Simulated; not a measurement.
**N2: geometry optimisation in Python**

What geometry does N2 take? Aim: a geometry optimisation, for N2, run from a script. SMILES: N#N.

All numbers are computed with an electronic-structure code, driven from Python. Level of theory: PBE/def2-SVP.

## 1. Starting point

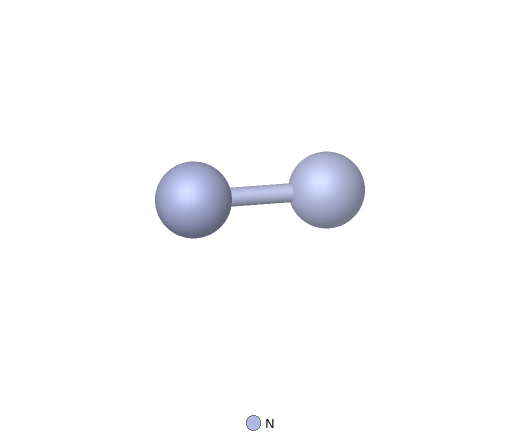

The starting structure, viewed from a chosen angle; nitrogen light blue.

n2.xyz, read by the script:

```xyz
2

N     0.73000    0.00000    0.00000
N    -0.73000    0.00000    0.00000
```

## 2. Script

n2.py reads:

```python
"""Relax the N2 molecule."""

import itertools

import dft
from ase.data import atomic_numbers, covalent_radii
import numpy as np

geometry = dft.Crystal.molecule_from_extxyz("n2.xyz")

setup = (
    geometry.calculation()
    .basis(gaussian="def2-SVP")
    .functional("PBE")
)
symbols = [site.symbol for site in geometry.cartesian_sites]
start = np.array([site.position_ang for site in geometry.cartesian_sites], dtype=float)
def progress(event):
    if event["event"] == "relax_step":
        row = event["data"]
        print(f"step {row['step']:3d}  E = {row['lagrangian_ev']:.6f} eV  largest force component {row['allowed_force_max_ev_ang']:.4f} eV/A")


data = setup.relax(force_tolerance=0.02, max_steps=100).session().plan().execute(on_event=progress).report
end = np.array(data["positions_ang"])

print(f"E = {data['free_energy_ev']:.6f} eV = {data['free_energy_ev'] / 27.211386246:.7f} Ha")
print("converged:", data["converged"], " doubts:", data["published_state_doubts"] or "none")

# pairs closer than 1.2 times the sum of covalent radii, before or after
radius = [covalent_radii[atomic_numbers[s]] for s in symbols]
span = lambda where, i, j: np.linalg.norm(where[i] - where[j])
bonded = [(i, j) for i, j in itertools.combinations(range(len(symbols)), 2) if min(span(start, i, j), span(end, i, j)) < 1.2 * (radius[i] + radius[j])]
print("pair        before    after (A)")
for i, j in bonded:
    print(f"{symbols[i]}{i}-{symbols[j]}{j}".ljust(10), f"{span(start, i, j):8.4f} {span(end, i, j):8.4f}")
with open("n2_opt.xyz", "w") as handle:
    handle.write(f"{len(symbols)}\nrelaxed N2\n")
    handle.writelines(f"{s:2s} {x:11.6f} {y:11.6f} {z:11.6f}\n" for s, (x, y, z) in zip(symbols, end))
```

## 3. Launch

Started as:

```
python n2.py
```

Log:

```text
step   1  E = -2970.604811 eV  largest force component 15.6959 eV/A
step   2  E = -2974.634066 eV  largest force component 5.8845 eV/A
step   3  E = -2974.196199 eV  largest force component 15.9551 eV/A
step   4  E = -2974.779193 eV  largest force component 0.7255 eV/A
step   5  E = -2974.780999 eV  largest force component 0.0793 eV/A
step   6  E = -2974.781021 eV  largest force component 0.0010 eV/A
E = -2974.781030 eV = -109.3211865 Ha
converged: True  doubts: none
pair        before    after (A)
N0-N1        1.4600   1.1117
```

It took 2 s on 1 thread of Intel Xeon Platinum 8488C (Sapphire Rapids), shared host; peak memory 0.15 GiB.

n2_opt.xyz, as written:

```xyz
2
relaxed N2
N     0.555859   -0.000000   -0.000000
N    -0.555859    0.000000    0.000000
```

## 4. The run's own record

From the engine's report, whether the script printed it or not:

```tsv
item	value
SCF cycles in all	73
orbitals	28
total energy (eV)	-2974.78103
```

## 5. The relaxation, step by step

Relaxation path:

| step | energy from step 1 (eV) | largest force component (eV/Å) |
| --- | --- | --- |
| 1 | 0.0000 | 15.6959 |
| 2 | -4.0293 | 5.8845 |
| 3 | -3.5914 | 15.9551 |
| 4 | -4.1744 | 0.7255 |
| 5 | -4.1762 | 0.0793 |
| 6 | -4.1762 | 0.0010 |

Step 1 is the start. Step 3 was tried and not accepted.

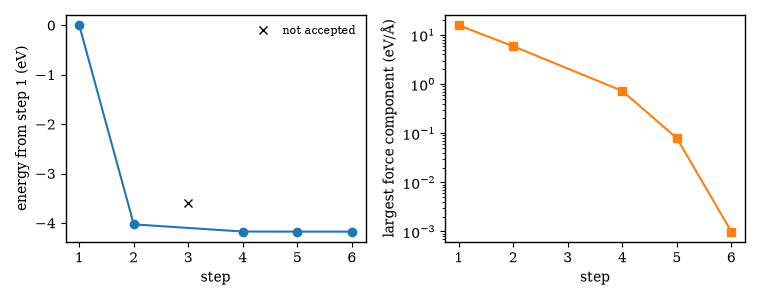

Energy and largest force along the relaxation.

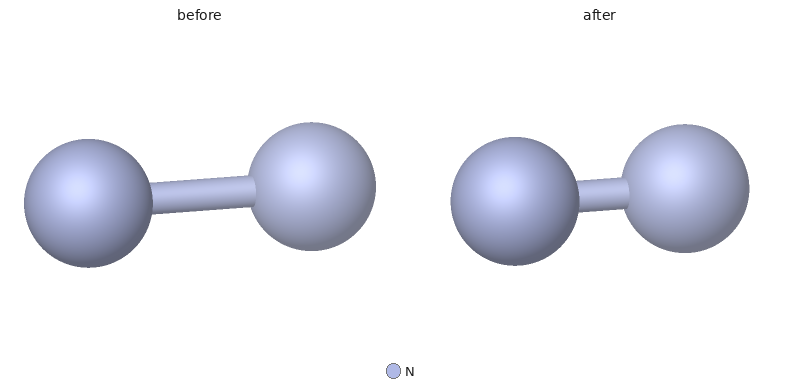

The structure before (left) and after (right) the relaxation, drawn at the same scale.

Before: Bond lengths: N1–N2 1.460 Å.

After: Bond lengths: N1–N2 1.112 Å.

## 6. Outcome

```
                    quantity          value
                total energy  -2974.7810 eV
               dipole moment         0.00 D
     moves of the relaxation              4
               energy gained       4.176 eV
last largest force component    0.0010 eV/Å
```

What this shows: The relaxation took 4 moves; the largest shift is 0.174 Å. Total energies depend on the basis set; only differences at equal settings carry meaning. The end point is the stationary point reached from this start; no frequency run checks that it is a minimum, and the basis set is modest.
